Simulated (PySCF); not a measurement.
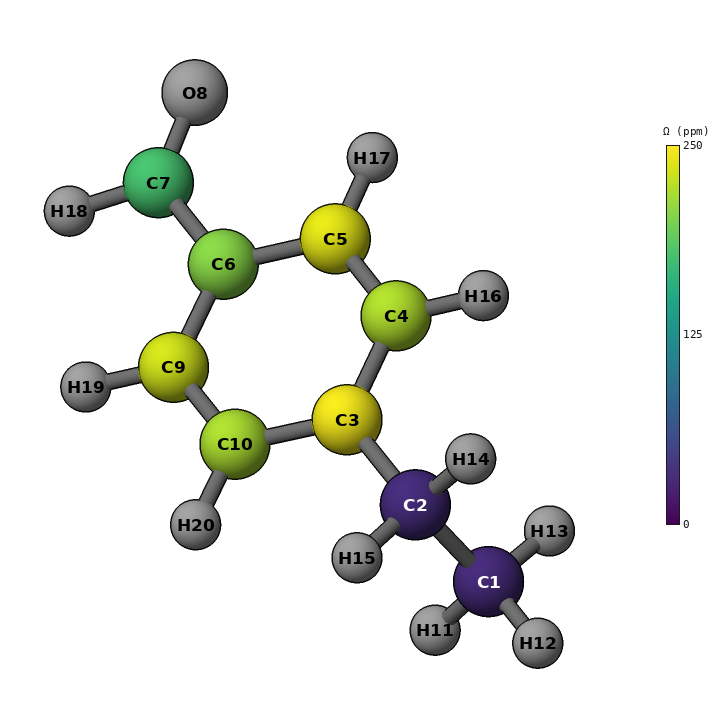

The C atoms are coloured by the span of their shielding tensor. Computed geometry: PBE0-D3(BJ)/def2-SVP optimisation. No frequency run is at hand to confirm it as a minimum. Level of theory: GIAO PBE0/pcSseg-1 NMR shielding, non-relativistic, IEF-PCM acetone (PySCF 2.14.0). Principal shieldings σ11 ≤ σ22 ≤ σ33, span Ω = σ33 − σ11, skew κ = 3(σiso − σ22)/Ω.

Give the shielding tensors of the C atoms.

| atom | σ11 | σ22 | σ33 | σiso | Ω | κ |
| --- | --- | --- | --- | --- | --- | --- |
| C1 | 152.9 | 155.1 | 184.7 | 164.2 | 31.9 | 0.86 |
| C2 | 138.9 | 143.5 | 171.2 | 151.2 | 32.3 | 0.71 |
| C3 | −73.6 | −28.3 | 171.1 | 23.1 | 244.6 | 0.63 |
| C4 | −53.9 | 36.2 | 165.8 | 49.4 | 219.7 | 0.18 |
| C5 | −53.8 | 25.6 | 184.5 | 52.1 | 238.3 | 0.33 |
| C6 | −38.2 | 11.9 | 167.0 | 46.9 | 205.2 | 0.51 |
| C7 | −94.1 | −31.1 | 83.3 | −14.0 | 177.4 | 0.29 |
| C9 | −58.8 | 14.5 | 173.5 | 43.1 | 232.3 | 0.37 |
| C10 | −54.4 | 38.7 | 163.4 | 49.3 | 217.8 | 0.15 |

Shieldings and span in ppm.

Timing: the PBE0/pcSseg-1 NMR shielding run behind this (20 atoms in its input) needed 64 s (wall time) on one thread (processor not recorded).
